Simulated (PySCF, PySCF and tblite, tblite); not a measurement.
# imidazole-4-carboxaldehyde (C₄H₄N₂O): a path driven as rotation about a bond, and NMR exchange

Aim: the barrier and rate of rotation about a bond in imidazole-4-carboxaldehyde (C₄H₄N₂O) (`O=Cc1cnc[nH]1`), and what it does to NMR lines.

Computed with tblite 0.8.0 (tight binding) and PySCF 2.14.0 (DFT, with response routines of our own); each step states its level. Atoms count from 0 throughout.

## (1) The molecule as given

11 atoms, charge 0, multiplicity 1; geometry from: force field or distance geometry start.

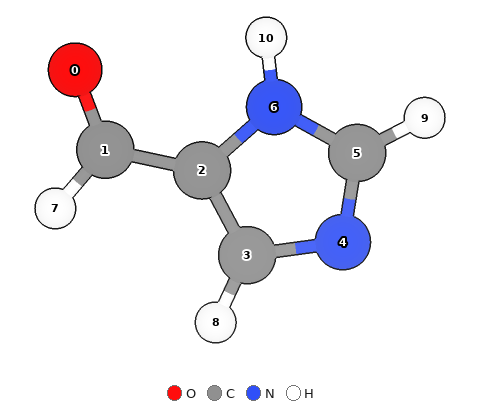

The starting geometry (oxygen red, carbon grey, nitrogen blue, hydrogen white), atoms numbered.

## (2) GFN2-xTB relaxation, start minimum

What the job is given:

```
{"job": {"xc": "GFN2-xTB", "basis": "xTB", "kind": "relax"}, "charge": 0, "multiplicity": 1}
O      2.416000    -0.704800     0.902200
C      1.831200     0.125700     0.184500
C      0.430900     0.120800    -0.026100
C     -0.373100     0.968200    -0.791600
N     -1.690600     0.584100    -0.699600
C     -1.712300    -0.465500     0.078200
N     -0.453300    -0.779300     0.512200
H      2.415000     0.920600    -0.309900
H     -0.066200     1.810700    -1.376800
H     -2.589200    -1.030200     0.372500
H     -0.203100    -1.547500     1.128400
```

Command:

```sh
OMP_NUM_THREADS=1 python ens_run.py task.json out
```

This one command runs the whole study; its stages follow in the order run.

Output:

```text
step      E/eV     max force
  0    -557.59845    2.732
  1    -557.64415    2.721
  2    -557.69185    0.490
  3    -557.69671    0.233
  4    -557.70091    0.197
  5    -557.70385    0.143
  6    -557.70480    0.098
  7    -557.70573    0.075
  8    -557.70619    0.072
  9    -557.70639    0.040
 10    -557.70647    0.033
 11    -557.70654    0.031
 12    -557.70664    0.038
 13    -557.70674    0.029
 14    -557.70680    0.025
 15    -557.70683    0.026
 16    -557.70688    0.024
 17    -557.70696    0.029
 18    -557.70704    0.029
 19    -557.70711    0.024
 20    -557.70715    0.017
 21    -557.70718    0.018
 22    -557.70720    0.014
 23    -557.70722    0.009
 24    -557.70722    0.006
 25    -557.70723    0.005
 26    -557.70723    0.002
```

The energy fell by 0.109 eV, and the atoms moved 0.03 Å (root mean square).

## (3) Relaxed scan, rotation

What the job is given:

```
{"job": {"xc": "GFN2-xTB", "basis": "xTB", "coordinate": [["t", [3, 2, 1, 0], 0.25], ["t", [3, 2, 1, 7], 0.25], ["t", [6, 2, 1, 0], 0.25], ["t", [6, 2, 1, 7], 0.25]], "kind": "drive"}, "charge": 0, "multiplicity": 1}
O      2.387996    -0.717890     0.907679
C      1.834921     0.100264     0.207938
C      0.416096     0.133517    -0.037559
C     -0.389324     0.970813    -0.792463
N     -1.674159     0.584263    -0.702118
C     -1.682242    -0.465418     0.085669
N     -0.450794    -0.781298     0.514994
H      2.394799     0.902135    -0.306539
H     -0.103447     1.817068    -1.384177
H     -2.565613    -1.009069     0.356774
H     -0.162807    -1.531715     1.123838
```

Output:

```text
point  coordinate     E/eV
  0    -75.400     -557.68116
  1    -60.700     -557.60807
  2    -46.000     -557.50084
  3    -31.000     -557.38267
  4    -15.600     -557.28627
  5     -0.000     -557.24479
  6     15.500     -557.27513
  7     30.800     -557.35311
  8     45.900     -557.44688
  9     60.700     -557.53027
 10     75.400     -557.58621
 11     90.100     -557.60552
```

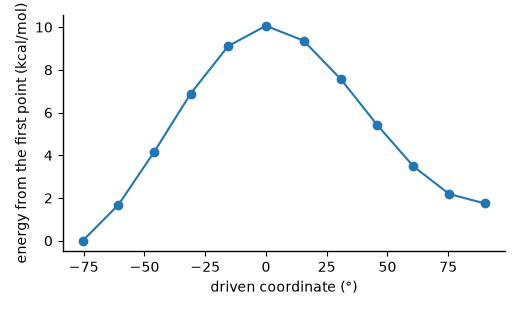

Energy along the scan.

## (4) Nudged elastic band, leg 1

The job, as its differences from that of step 3:

```diff
@@ -1,2 +1,2 @@
-{"job": {"xc": "GFN2-xTB", "basis": "xTB", "coordinate": [["t", [3, 2, 1, 0], 0.25], ["t", [3, 2, 1, 7], 0.25], ["t", [6, 2, 1, 0], 0.25], ["t", [6, 2, 1, 7], 0.25]], "kind": "drive"}, "charge": 0, "multiplicity": 1}
+{"job": {"xc": "GFN2-xTB", "basis": "xTB", "kind": "neb"}, "charge": 0, "multiplicity": 1}
 O      2.387996    -0.717890     0.907679
```

Output:

```text
image   E - E0 / eV
  0       0.0000
  1       0.1239
  2       0.3562
  3       0.4622
  4       0.3515
  5       0.1770
  6       0.1015
```

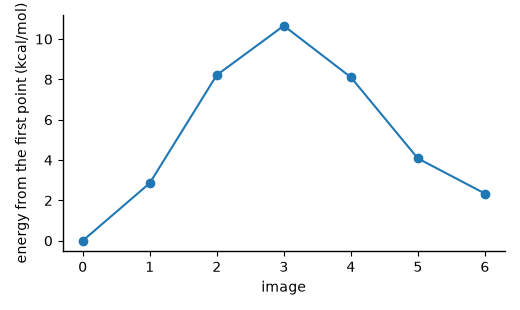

Energy along the band.

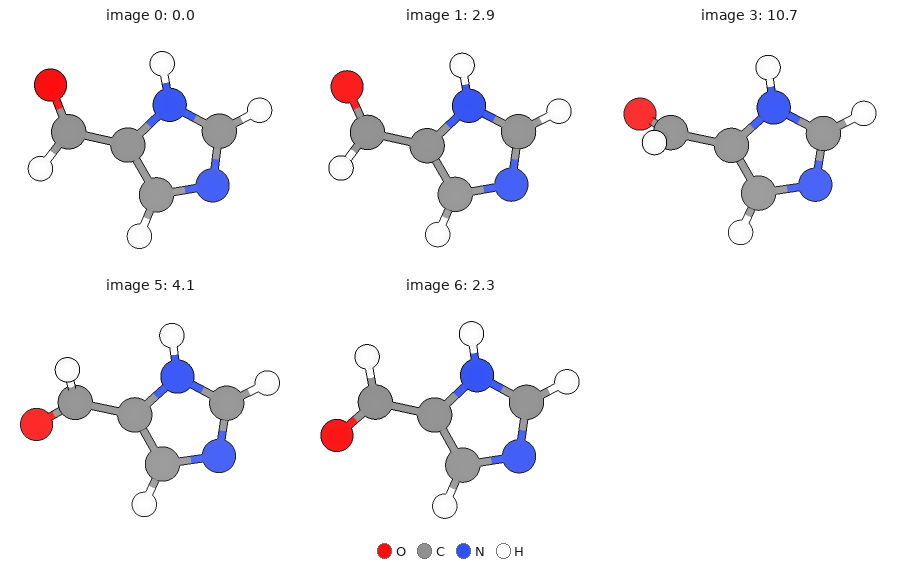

Images along the band, with energies in kcal/mol.

## (5) Saddle search, leg 1

What the job is given:

```
{"job": {"xc": "GFN2-xTB", "basis": "xTB", "kind": "saddle"}, "charge": 0, "multiplicity": 1}
O      2.657243    -0.596987    -0.333343
C      1.858992     0.107257     0.216789
C      0.405939     0.108309    -0.047936
C     -0.349483     0.789199    -0.970862
N     -1.655085     0.459854    -0.833406
C     -1.715333    -0.400649     0.138952
N     -0.488727    -0.648176     0.662607
H      2.178524     0.849468     0.980415
H     -0.025355     1.490888    -1.711465
H     -2.610404    -0.869867     0.494048
H     -0.256312    -1.289296     1.404202
```

Output:

```text
step      E/eV     max force
  0    -557.24502   0.0480
  1    -557.24558   0.0198
  2    -557.24559   0.0000
lowest wavenumbers (cm-1): -198.9 155.7 220.4 452.1 582.9 619.8
```

Point group C1; 1 imaginary mode, 199i cm⁻¹, carried by H7, O0, C1. Steps downhill from it reached both ends.

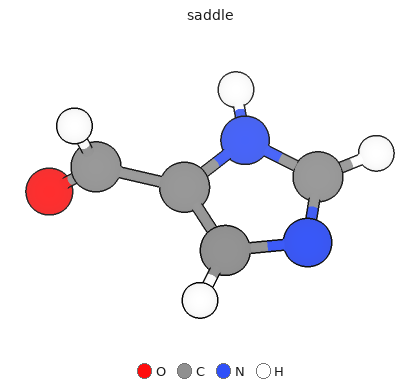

The saddle point.

## (6) Shieldings, start: PBE0/pcSseg-1

What the job is given:

```
{"job": {"kind": "nmr", "xc": "PBE0", "basis": "pcSseg-1", "pop": false}, "charge": 0, "multiplicity": 1}
O      2.387996    -0.717890     0.907679
C      1.834921     0.100264     0.207938
C      0.416096     0.133517    -0.037559
C     -0.389324     0.970813    -0.792463
N     -1.674159     0.584263    -0.702118
C     -1.682242    -0.465418     0.085669
N     -0.450794    -0.781298     0.514994
H      2.394799     0.902135    -0.306539
H     -0.103447     1.817068    -1.384177
H     -2.565613    -1.009069     0.356774
H     -0.162807    -1.531715     1.123838
```

Output:

```text
coarse grid: 10040 points
cycle   1  E = -338.9528292233  dE =  1.561e+00  |g| = 7.953e-01  |ddm| = 3.221e+00
cycle   2  E = -338.4886828441  dE =  4.641e-01  |g| = 1.704e+00  |ddm| = 2.872e+00
cycle   3  E = -339.0819686911  dE = -5.933e-01  |g| = 1.210e-01  |ddm| = 2.229e+00
cycle   4  E = -339.0832073353  dE = -1.239e-03  |g| = 1.060e-01  |ddm| = 2.015e-01
cycle   5  E = -339.0855975547  dE = -2.390e-03  |g| = 2.463e-02  |ddm| = 9.760e-02
cycle   6  E = -339.0857143527  dE = -1.168e-04  |g| = 8.868e-03  |ddm| = 2.370e-02
cycle   7  E = -339.0857311684  dE = -1.682e-05  |g| = 2.491e-03  |ddm| = 9.055e-03
cycle   8  E = -339.0857324251  dE = -1.257e-06  |g| = 8.382e-04  |ddm| = 2.417e-03
final grid: 99512 points
cycle   9  E = -339.1332506739  dE = -1.361e-05  |g| = 1.194e-02  |ddm| = 2.821e-02
cycle  10  E = -339.1331731061  dE =  7.757e-05  |g| = 2.331e-02  |ddm| = 2.917e-02
cycle  11  E = -339.1332785197  dE = -1.054e-04  |g| = 2.197e-03  |ddm| = 2.108e-02
cycle  12  E = -339.1332794604  dE = -9.407e-07  |g| = 3.526e-04  |ddm| = 1.892e-03
cycle  13  E = -339.1332794845  dE = -2.411e-08  |g| = 1.541e-04  |ddm| = 3.896e-04
cycle  14  E = -339.1332794896  dE = -5.103e-09  |g| = 3.828e-05  |ddm| = 1.398e-04
cycle  15  E = -339.1332794899  dE = -2.818e-10  |g| = 1.764e-05  |ddm| = 4.166e-05
converged SCF energy = -339.1332794899

GIAO shielding tensors (ppm)
atom      isotropic    diamagn.    paramagn.     s11        s22        s33       span
  0 O     -277.945     398.688    -676.633   -869.814   -364.083    400.061   1269.875
  1 C        4.594     242.316    -237.722    -84.965     -2.137    100.883    185.849
  2 C       49.755     259.126    -209.371    -10.009     31.512    127.762    137.770
  3 C       41.912     252.656    -210.744    -33.254     23.287    135.702    168.957
  4 N      -40.937     329.854    -370.791   -263.463   -109.098    249.750    513.213
  5 C       45.706     251.577    -205.871    -24.986     45.027    117.078    142.064
  6 N       89.091     328.089    -238.998    -20.986    100.913    187.347    208.333
  7 H       21.702      27.552      -5.850     18.868     22.132     24.106      5.238
  8 H       23.872      31.529      -7.657     21.729     23.863     26.024      4.294
  9 H       24.081      29.055      -4.974     20.245     25.128     26.869      6.624
 10 H       22.413      33.416     -11.003     16.677     23.116     27.446     10.769
```

It took 10 s on 1 thread of Arm Neoverse V2, shared host; peak memory 0.63 GiB.

This run: HOMO -7.45 eV, LUMO -1.72 eV; dipole 1.17 D.

## (7) Shieldings, saddle of leg 1: PBE0/pcSseg-1

What the job is given:

```
{"job": {"kind": "nmr", "xc": "PBE0", "basis": "pcSseg-1", "pop": false}, "charge": 0, "multiplicity": 1}
O      2.669602    -0.597686    -0.314429
C      1.859381     0.108097     0.216628
C      0.407902     0.096430    -0.056936
C     -0.348784     0.788402    -0.970434
N     -1.656011     0.467855    -0.825983
C     -1.716153    -0.397108     0.142245
N     -0.487553    -0.659128     0.653968
H      2.164690     0.866165     0.970141
H     -0.024335     1.488460    -1.712376
H     -2.612994    -0.855273     0.506597
H     -0.255746    -1.306214     1.390579
```

Output:

```text
coarse grid: 10040 points
cycle   1  E = -338.9175349072  dE =  1.579e+00  |g| = 8.170e-01  |ddm| = 3.201e+00
cycle   2  E = -338.4271421510  dE =  4.904e-01  |g| = 1.768e+00  |ddm| = 2.544e+00
cycle   3  E = -339.0583175112  dE = -6.312e-01  |g| = 1.068e-01  |ddm| = 1.887e+00
cycle   4  E = -339.0596714163  dE = -1.354e-03  |g| = 8.276e-02  |ddm| = 1.635e-01
cycle   5  E = -339.0611258538  dE = -1.454e-03  |g| = 2.136e-02  |ddm| = 7.526e-02
cycle   6  E = -339.0612147252  dE = -8.887e-05  |g| = 7.307e-03  |ddm| = 1.788e-02
cycle   7  E = -339.0612243955  dE = -9.670e-06  |g| = 2.564e-03  |ddm| = 6.859e-03
final grid: 99512 points
cycle   8  E = -339.1090414413  dE = -9.813e-06  |g| = 1.238e-02  |ddm| = 2.520e-02
cycle   9  E = -339.1089542543  dE =  8.719e-05  |g| = 2.461e-02  |ddm| = 2.617e-02
cycle  10  E = -339.1090708885  dE = -1.166e-04  |g| = 2.145e-03  |ddm| = 1.848e-02
cycle  11  E = -339.1090718339  dE = -9.454e-07  |g| = 2.701e-04  |ddm| = 1.737e-03
cycle  12  E = -339.1090718472  dE = -1.328e-08  |g| = 1.299e-04  |ddm| = 3.182e-04
cycle  13  E = -339.1090718506  dE = -3.450e-09  |g| = 2.559e-05  |ddm| = 1.061e-04
cycle  14  E = -339.1090718508  dE = -1.057e-10  |g| = 1.333e-05  |ddm| = 2.883e-05
converged SCF energy = -339.1090718508

GIAO shielding tensors (ppm)
atom      isotropic    diamagn.    paramagn.     s11        s22        s33       span
  0 O     -465.813     396.331    -862.144  -1255.192   -510.586    368.338   1623.529
  1 C      -15.088     243.062    -258.150   -105.928    -38.285     98.950    204.878
  2 C       53.520     262.497    -208.977    -24.983     51.920    133.622    158.605
  3 C       56.964     251.907    -194.943    -12.014     49.563    133.343    145.357
  4 N      -33.609     330.078    -363.687   -251.688   -104.094    254.956    506.645
  5 C       51.626     251.635    -200.008    -21.719     60.253    116.344    138.063
  6 N       92.137     327.246    -235.109     -8.208    111.567    173.051    181.260
  7 H       20.488      26.468      -5.980     17.722     19.733     24.010      6.288
  8 H       24.497      31.559      -7.063     21.994     24.769     26.727      4.733
  9 H       24.358      29.190      -4.832     20.641     24.931     27.502      6.861
 10 H       23.459      33.128      -9.670     19.053     23.283     28.040      8.988
```

Run time: 10 s. Hardware: 1 thread of Arm Neoverse V2, shared host; peak memory 0.73 GiB.

Key values: HOMO -7.10 eV, LUMO -1.52 eV; dipole 3.45 D.

## (8) Shieldings, end: PBE0/pcSseg-1

What the job is given:

```
{"job": {"kind": "nmr", "xc": "PBE0", "basis": "pcSseg-1", "pop": false}, "charge": 0, "multiplicity": 1}
O      2.692363     0.594733    -0.498098
C      1.843950     0.099041     0.200797
C      0.427913     0.088919    -0.071481
C     -0.315061     0.602060    -1.123033
N     -1.623067     0.345384    -0.940548
C     -1.708464    -0.309648     0.190305
N     -0.503121    -0.494071     0.760325
H      2.111825    -0.410109     1.152436
H      0.040524     1.134004    -1.981906
H     -2.625953    -0.661151     0.619391
H     -0.303781    -0.964889     1.628505
```

Output:

```text
coarse grid: 10040 points
cycle   1  E = -338.9327764846  dE =  1.577e+00  |g| = 8.232e-01  |ddm| = 3.214e+00
cycle   2  E = -338.3283110152  dE =  6.045e-01  |g| = 1.887e+00  |ddm| = 4.082e+00
cycle   3  E = -339.0761419605  dE = -7.478e-01  |g| = 1.075e-01  |ddm| = 3.288e+00
cycle   4  E = -339.0769094603  dE = -7.675e-04  |g| = 1.003e-01  |ddm| = 1.832e-01
cycle   5  E = -339.0789578426  dE = -2.048e-03  |g| = 2.275e-02  |ddm| = 9.268e-02
cycle   6  E = -339.0790524840  dE = -9.464e-05  |g| = 9.257e-03  |ddm| = 2.114e-02
cycle   7  E = -339.0790697103  dE = -1.723e-05  |g| = 2.592e-03  |ddm| = 9.033e-03
cycle   8  E = -339.0790710614  dE = -1.351e-06  |g| = 9.545e-04  |ddm| = 3.111e-03
final grid: 99512 points
cycle   9  E = -339.1268034031  dE = -1.358e-05  |g| = 1.182e-02  |ddm| = 2.820e-02
cycle  10  E = -339.1267269922  dE =  7.641e-05  |g| = 2.312e-02  |ddm| = 3.221e-02
cycle  11  E = -339.1268308137  dE = -1.038e-04  |g| = 2.088e-03  |ddm| = 2.412e-02
cycle  12  E = -339.1268316662  dE = -8.525e-07  |g| = 3.524e-04  |ddm| = 2.099e-03
cycle  13  E = -339.1268316895  dE = -2.329e-08  |g| = 1.913e-04  |ddm| = 4.957e-04
cycle  14  E = -339.1268316976  dE = -8.056e-09  |g| = 5.870e-05  |ddm| = 1.924e-04
cycle  15  E = -339.1268316983  dE = -6.960e-10  |g| = 1.463e-05  |ddm| = 5.210e-05
converged SCF energy = -339.1268316983

GIAO shielding tensors (ppm)
atom      isotropic    diamagn.    paramagn.     s11        s22        s33       span
  0 O     -300.603     397.412    -698.014   -906.802   -383.678    388.672   1295.474
  1 C        7.923     242.360    -234.436    -85.646     13.320     96.095    181.741
  2 C       50.558     260.892    -210.334    -28.062     52.653    127.085    155.147
  3 C       45.183     251.845    -206.662    -31.520     27.984    139.084    170.603
  4 N      -41.215     329.823    -371.037   -260.894   -115.757    253.007    513.901
  5 C       46.127     251.447    -205.320    -24.436     46.101    116.716    141.152
  6 N       85.616     329.012    -243.395    -11.330     93.566    174.612    185.942
  7 H       21.616      27.329      -5.713     18.265     22.352     24.231      5.966
  8 H       23.493      31.559      -8.066     20.469     24.102     25.907      5.438
  9 H       24.199      29.120      -4.922     20.474     24.988     27.135      6.661
 10 H       23.141      33.394     -10.254     19.031     22.805     27.587      8.556
```

Run time: 10 s. Hardware: 1 thread of Arm Neoverse V2, shared host; peak memory 0.73 GiB.

In short: HOMO -7.37 eV, LUMO -1.70 eV; dipole 4.77 D.

## (9) Kinetics and line shapes

What the job is given:

```
{"job": {"smiles": "O=Cc1cnc[nH]1", "charge": 0, "mult": 1, "motion": "rotation", "what": "aryl carbonyl or vinyl", "atoms": [2, 1], "drives": [{"terms": [["t", [3, 2, 1, 0], 0.25], ["t", [3, 2, 1, 7], 0.25], ["t", [6, 2, 1, 0], 0.25], ["t", [6, 2, 1, 7], 0.25]], "by": 180, "n": 12}], "study": "path", "level": {"kind": "nmr", "xc": "PBE0", "basis": "pcSseg-1"}, "fields": [600, 700, 900], "first": 3, "seed": 649, "kind": "path"}, "charge": 0, "multiplicity": 1}
O      2.387996    -0.717890     0.907679
C      1.834921     0.100264     0.207938
C      0.416096     0.133517    -0.037559
C     -0.389324     0.970813    -0.792463
N     -1.674159     0.584263    -0.702118
C     -1.682242    -0.465418     0.085669
N     -0.450794    -0.781298     0.514994
H      2.394799     0.902135    -0.306539
H     -0.103447     1.817068    -1.384177
H     -2.565613    -1.009069     0.356774
H     -0.162807    -1.531715     1.123838
```

Output:

```text
stationary points (kcal/mol above the start)
  n  kind          group   xTB      DFT    lowest mode
  0  minimum      Cs       0.00     0.00     132.0
  1  saddle       C1      10.65    15.23    -198.9
  2  minimum      Cs       2.34     4.06     140.2

GFN2-xTB energies: T/K, barrier G, reaction G (kcal/mol), k forward, k back (1/s)
 150.00    10.16     2.18     0.0097       14.3
 200.00    10.22     2.17       56.6   1.33e+04
 250.00    10.29     2.16   1.05e+04   8.13e+05
 298.15    10.37     2.15   3.11e+05   1.17e+07
 350.00    10.47     2.14   4.24e+06   9.15e+07
 400.00    10.57     2.12   2.79e+07   4.03e+08
 500.00    10.81     2.09   3.94e+08   3.23e+09

PBE0/pcSseg-1 + D3(BJ) energies: T/K, barrier G, reaction G (kcal/mol), k forward, k back (1/s)
 150.00    14.75     3.90   2.05e-09    0.00097
 200.00    14.80     3.89   0.000556        9.9
 250.00    14.87     3.88       1.04   2.56e+03
 298.15    14.95     3.87        136   9.33e+04
 350.00    15.05     3.86   5.84e+03   1.49e+06
 400.00    15.15     3.84   8.76e+04    1.1e+07
 500.00    15.39     3.81   3.92e+06   1.81e+08
```

Barriers by level (kcal/mol; entropies in cal/(mol K)). Zero-point and thermal terms come from xTB in every row. ΔG‡ leaves symmetry out; the rate counts equivalent paths (a factor of 2); effective ΔG‡, where given, is the barrier that would give that rate by Eyring's equation alone:

```csv
level,ΔE‡,with zero-point,ΔH‡,ΔS‡,ΔG‡ (298 K),ΔE of reaction,k at 298 K (1/s),effective ΔG‡
GFN2-xTB,10.65,10.10,9.80,-1.9,10.37,2.34,3.1e+05,9.96
PBE0/pcSseg-1 + D3(BJ),15.23,14.68,14.38,-1.9,14.95,4.06,1.4e+02,14.54
```

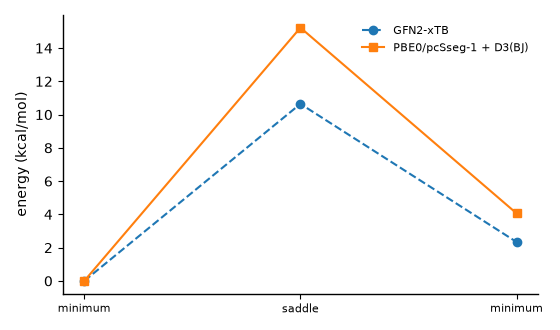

The xTB stationary points, at both levels.

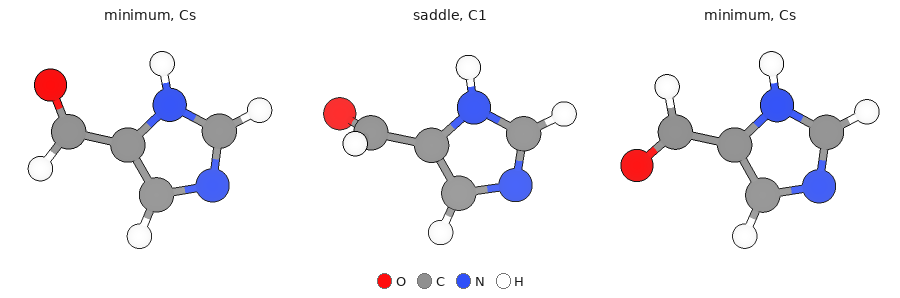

The stationary points in order.

Sites that the driver pairs across this motion, and where their lines would merge (no couplings; faster rotations or exchange between molecules can average them sooner):

```csv
nucleus,sites: shielding (ppm),proton frequency (MHz),spread (Hz),coalescence (K),lines at 298 K
¹⁷O,O0: -277.9; O0 (end): -300.6,900,2766,not given,–
¹³C,C1: 4.6; C1 (end): 7.9,900,754,not given,–
¹³C,C3: 41.9; C3 (end): 45.2,900,740,not given,–
¹H,H10: 22.41; H10 (end): 23.14,900,655,not given,–
¹H,H8: 23.87; H8 (end): 23.49,900,341,not given,–
¹⁵N,N6: 89.1; N6 (end): 85.6,900,317,not given,–
¹³C,C2: 49.8; C2 (end): 50.6,900,182,not given,–
¹H,H9: 24.08; H9 (end): 24.20,900,106,not given,–
```

A dash: the driver gave no coalescence for this row (it judged the minor form too scarce).

Rows that set an atom against itself at the end compare its shielding in the two forms.

Lines of quadrupolar nuclei are broad, so their coalescence could hardly be seen.

## (10) Nudged elastic band, band settings drawn wide

What the job is given:

```
{"job": {"images": 13, "spring": 1.0, "start": "scan", "climb": true, "fmax": 0.03, "method": "GFN2-xTB", "steps": 200, "xc": "GFN2-xTB", "basis": "xTB", "kind": "neb"}, "charge": 0, "multiplicity": 1}
O      2.387996    -0.717890     0.907679
C      1.834921     0.100264     0.207938
C      0.416096     0.133517    -0.037559
C     -0.389324     0.970813    -0.792463
N     -1.674159     0.584263    -0.702118
C     -1.682242    -0.465418     0.085669
N     -0.450794    -0.781298     0.514994
H      2.394799     0.902135    -0.306539
H     -0.103447     1.817068    -1.384177
H     -2.565613    -1.009069     0.356774
H     -0.162807    -1.531715     1.123838
```

Output:

```text
image   E - E0 / eV
  0       0.0000
  1       0.0326
  2       0.1187
  3       0.2327
  4       0.3468
  5       0.4318
  6       0.4618
  7       0.4288
  8       0.3516
  9       0.2593
 10       0.1766
 11       0.1210
 12       0.1015
```

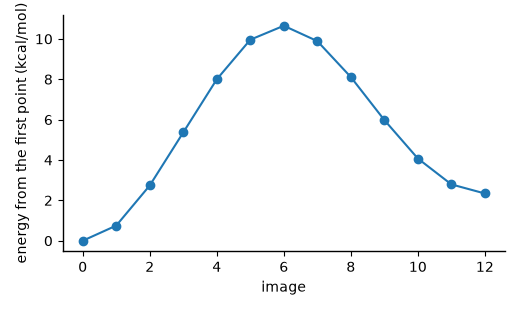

Energy along the band.

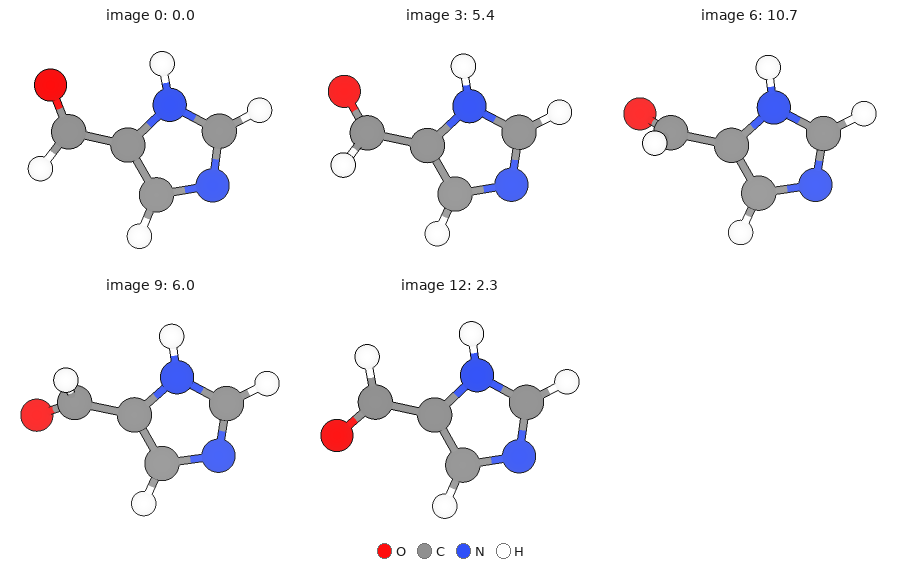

Images along the band, with energies in kcal/mol.

(Continued in part 2 of 2.)
